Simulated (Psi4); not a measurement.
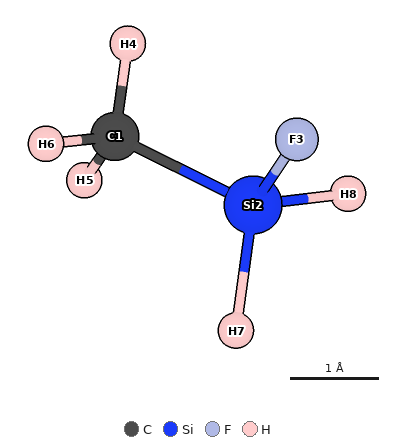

Fig. 1: The structure as given in the input (ball-and-stick view, seen at a tilt; atoms are numbered from 1 in the order of the input). Bond lengths as drawn: C–H 1.09 Å, C–Si 1.85 Å, F–Si 1.60 Å and H–Si 1.48 Å.

## Single-point calculation, with input and output: CH₅FSi

System: CH₅FSi, SMILES C[SiH2]F.
Method: wB97X-V/6-311+G**, RKS (Psi4 1.11).

The geometry comes from this level: PBE0-D4/def2-TZVP.

The input (input.inp)
```
memory 1600 mb

molecule {
  0 1
  C     -0.521400     0.700300    -0.437000
  Si     0.448400    -0.642000     0.395200
  F      1.946500    -0.649600    -0.178800
  H     -0.562400     0.542500    -1.517100
  H     -1.546700     0.713200    -0.056500
  H     -0.077200     1.680300    -0.248400
  H      0.538700    -0.420800     1.860700
  H     -0.133700    -1.981200     0.126000
  symmetry c1
  no_reorient
  no_com
}

set {
  basis                6-311+G**
  puream               true
  e_convergence        1e-09
  d_convergence        1e-08
  scf_type             pk
  dft_radial_points    99
  dft_spherical_points 590
}

energy('wb97x-v')
```

Run on 1 thread of AMD EPYC (Zen 3), 189 GiB of memory available, shared host.

Launched with:
```bash
psi4 -i input.inp -o input.out -n 1
```

What the program printed
```
Psi4 1.11 release

   => Loading Basis Set <=

    Name: 6-311+G**
    Role: ORBITAL
    Keyword: BASIS

         ---------------------------------------------------------
                                   SCF
                              RKS Reference
                        1 Threads,   1525 MiB Core
         ---------------------------------------------------------

  ==> Geometry <==

    Molecular point group: c1
    Full point group: C1

    Geometry (in Angstrom), charge = 0, multiplicity = 1:

       Center              X                  Y                   Z               Mass
    ------------   -----------------  -----------------  -----------------  -----------------
         C           -0.521400000000     0.700300000000    -0.437000000000    12.000000000000
         SI           0.448400000000    -0.642000000000     0.395200000000    27.976926534650
         F            1.946500000000    -0.649600000000    -0.178800000000    18.998403162730
         H           -0.562400000000     0.542500000000    -1.517100000000     1.007825032230
         H           -1.546700000000     0.713200000000    -0.056500000000     1.007825032230
         H           -0.077200000000     1.680300000000    -0.248400000000     1.007825032230
         H            0.538700000000    -0.420800000000     1.860700000000     1.007825032230
         H           -0.133700000000    -1.981200000000     0.126000000000     1.007825032230

  Running in c1 symmetry.

  Rotational constants: A =      0.66359  B =      0.15402  C =      0.13407 [cm^-1]
  Rotational constants: A =  19893.89952  B =   4617.51955  C =   4019.17263 [MHz]
  Nuclear repulsion =  115.959115419017664

  Charge       = 0
  Multiplicity = 1
  Electrons    = 34
  Nalpha       = 17
  Nbeta        = 17

  ==> Algorithm <==

  SCF Algorithm Type is PK.
  DIIS enabled.
  MOM disabled.
  Fractional occupation disabled.
  Guess Type is SAD.
  Energy threshold   = 1.00e-09
  Density threshold  = 1.00e-08
  Integral threshold = 1.00e-12

  ==> Primary Basis <==

  Basis Set: 6-311+G**
    Blend: 6-311+G**
    Number of shells: 54
    Number of basis functions: 104
    Number of Cartesian functions: 107
    Spherical Harmonics?: true
    Max angular momentum: 2

  ==> DFT Potential <==

   => LibXC <=

    Version 7.1.2

   => Composite Functional: WB97X-V <=

    wB97X-V Hyb-GGA Exchange-Correlation Functional

    Deriv               =              1
    GGA                 =           TRUE
    Meta                =          FALSE

    Exchange Hybrid     =           TRUE
    MP2 Hybrid          =          FALSE

   => Exchange-Correlation Functionals <=

    1.0000   wB97X-V range-separated functional

   => Exact (HF) Exchange <=

    0.8330            HF,LR [omega = 0.3000]
    0.1670               HF

   => LibXC Density Thresholds  <==

    XC_HYB_GGA_XC_WB97X_V:  1.00E-14

   => VV10 Non-Local Parameters <=

    VV10 B              =     6.0000E+00
    VV10 C              =     1.0000E-02

   => Molecular Quadrature <=

    Radial Scheme          =       TREUTLER
    Pruning Scheme         =           NONE
    Nuclear Scheme         =       TREUTLER

    Blocking Scheme        =         OCTREE
    BS radius alpha        =              1
    Pruning alpha          =              1
    Radial Points          =             99
    Spherical Points       =            590
    Total Points           =         447831
    Total Blocks           =           3233
    Max Points             =            256
    Max Functions          =            104
    Weights Tolerance      =       1.00E-15

  ==> Integral Setup <==

  Using in-core PK algorithm.
   Calculation information:
      Number of atoms:                   8
      Number of AO shells:              54
      Number of primitives:             93
      Number of atomic orbitals:       107
      Number of basis functions:       104

      Integral cutoff                 1.00e-12
      Number of threads:                 1

  Performing in-core PK
  Using 44725590 doubles for integral storage.
  We computed 1020104 shell quartets total.
  Whereas there are 1103355 unique shell quartets.

  Computing range-separated integrals for PK
  We computed 1020104 wK shell quartets total.
  Whereas there are 1103355 wK unique shell quartets.

  ==> DiskJK: Disk-Based J/K Matrices <==

    J tasked:                  Yes
    K tasked:                  Yes
    wK tasked:                 Yes
    Omega:               3.000E-01
    Memory [MiB]:              892
    Schwarz Cutoff:          1E-12

  Cached 20.0% of DFT collocation blocks in 0.207 [GiB].

  Minimum eigenvalue in the overlap matrix is 9.4090607949E-04.
  Reciprocal condition number of the overlap matrix is 1.1974666016E-04.
    Using symmetric orthogonalization.

  ==> Pre-Iterations <==

  SCF Guess: Superposition of Atomic Densities via on-the-fly atomic UHF (no occupation information).

   -------------------------
    Irrep   Nso     Nmo
   -------------------------
     A        104     104
   -------------------------
    Total     104     104
   -------------------------

  ==> Iterations <==

                        Total Energy        Delta E     RMS |[F,P]|

   @RKS iter SAD:  -429.77071311961794   -4.29771e+02   0.00000e+00
   @RKS iter   1:  -430.30508209249302   -5.34369e-01   6.16372e-03 ADIIS/DIIS
   @RKS iter   2:  -430.36983568969919   -6.47536e-02   5.05231e-03 ADIIS/DIIS
   @RKS iter   3:  -430.46733457061987   -9.74989e-02   7.90324e-04 ADIIS/DIIS
   @RKS iter   4:  -430.46916448581288   -1.82992e-03   2.14161e-04 ADIIS/DIIS
   @RKS iter   5:  -430.46941683078137   -2.52345e-04   5.36077e-05 DIIS
   @RKS iter   6:  -430.46943205438737   -1.52236e-05   7.39613e-06 DIIS
   @RKS iter   7:  -430.46943276606402   -7.11677e-07   1.36046e-06 DIIS
   @RKS iter   8:  -430.46943279632870   -3.02647e-08   2.97037e-07 DIIS
   @RKS iter   9:  -430.46943279748888   -1.16017e-09   6.05957e-08 DIIS
   @RKS iter  10:  -430.46943279753157   -4.26894e-11   1.00323e-08 DIIS
   @RKS iter  11:  -430.46943279753214   -5.68434e-13   2.02368e-09 DIIS
  Energy and wave function converged.

  ==> Post-Iterations <==

   Electrons on quadrature grid:
      Ntotal   =   34.0000001000 ; deviation = 1.000e-07

    Orbital Energies [Eh]
    ---------------------

    Doubly Occupied:

       1A    -66.157766     2A    -24.739622     3A    -10.262710
       4A     -5.415143     5A     -3.768297     6A     -3.764001
       7A     -3.763473     8A     -1.311410     9A     -0.846794
      10A     -0.666247    11A     -0.568070    12A     -0.563478
      13A     -0.547374    14A     -0.523446    15A     -0.515920
      16A     -0.436424    17A     -0.431904

    Virtual:

      18A      0.051771    19A      0.064329    20A      0.071809
      21A      0.079583    22A      0.109484    23A      0.113566
      24A      0.122410    25A      0.142362    26A      0.166199
      27A      0.171987    28A      0.175714    29A      0.218850
      30A      0.219047    31A      0.224294    32A      0.324776
      33A      0.334299    34A      0.348867    35A      0.369656
      36A      0.370268    37A      0.378790    38A      0.402589
      39A      0.460939    40A      0.465690    41A      0.479284
      42A      0.531393    43A      0.538215    44A      0.572429
      45A      0.641547    46A      0.699527    47A      0.722621
      48A      0.733676    49A      0.756692    50A      0.808971
      51A      0.940078    52A      0.940989    53A      0.985442
      54A      1.040175    55A      1.184041    56A      1.195837
      57A      1.309216    58A      1.330323    59A      1.386359
      60A      1.394600    61A      1.491457    62A      1.507346
      63A      1.540768    64A      1.555225    65A      1.612901
      66A      1.658629    67A      1.680277    68A      1.700101
      69A      1.735842    70A      1.794878    71A      1.859831
      72A      1.862963    73A      2.059437    74A      2.119906
      75A      2.158371    76A      2.202566    77A      2.295842
      78A      2.318456    79A      2.551057    80A      2.610044
      81A      2.633414    82A      2.634221    83A      2.635757
      84A      2.762922    85A      2.768768    86A      2.922029
      87A      3.330290    88A      3.854313    89A      3.866807
      90A      3.903089    91A      3.905423    92A      3.961896
      93A      3.967853    94A      4.279460    95A      5.799174
      96A      6.462934    97A      6.466698    98A      6.506003
      99A     11.530423   100A     11.570182   101A     11.585251
     102A     24.048746   103A     66.895338   104A    141.155377

    Final Occupation by Irrep:
              A
    DOCC [    17 ]
    NA   [    17 ]
    NB   [    17 ]

  @RKS Final Energy:  -430.46943279753214

   => Energetics <=

    Nuclear Repulsion Energy =            115.9591154190176638
    One-Electron Energy =                -825.4135737387580321
    Two-Electron Energy =                 306.8974695926837626
    DFT Exchange-Correlation Energy =     -28.0519791283854012
    Empirical Dispersion Energy =           0.0000000000000000
    VV10 Nonlocal Energy =                  0.1395350579099607
    Total Energy =                       -430.4694327975321357

Computation Completed

Properties will be evaluated at   0.000000,   0.000000,   0.000000 [a0]

Properties computed using the SCF density matrix

 Multipole Moments:

 ------------------------------------------------------------------------------------
     Multipole            Electronic (a.u.)      Nuclear  (a.u.)        Total (a.u.)
 ------------------------------------------------------------------------------------

 L = 1.  Multiply by 2.5417464519 to convert [e a0] to [Debye]
 Dipole X            :        -36.4234370           35.6901235           -0.7333135
 Dipole Y            :         19.3189566          -19.0835883            0.2353684
 Dipole Z            :         -2.6982028            2.7709054            0.0727026
 Magnitude           :                                                    0.7735843

 ------------------------------------------------------------------------------------

	total time  =        316 seconds =       5.27 minutes

    Psi4 run time: 0:05:15.93
```

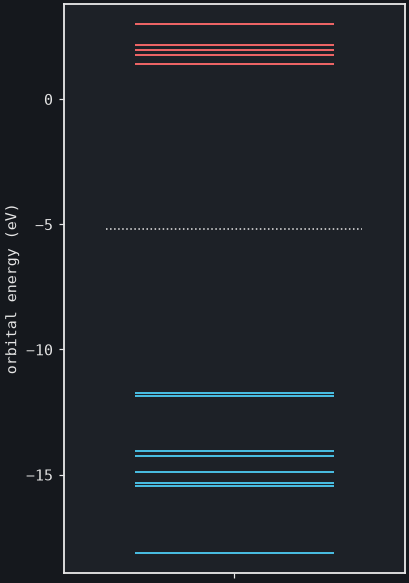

Fig. 2: Orbital energies near the frontier; the dotted line parts filled from empty levels, and levels within 0.02 eV of each other stand side by side. Highest filled −11.75 eV, lowest empty 1.41 eV, 13.16 eV apart.

Summary

| quantity | value |
| --- | --- |
| outcome | converged |
| total energy | −430.469433 hartree |
| basis functions | 104 |
| HOMO | −11.75 eV |
| LUMO | 1.41 eV |
| dipole moment | 1.97 D |
| wall time | 5.3 min |
| peak memory | 0.8 GiB |
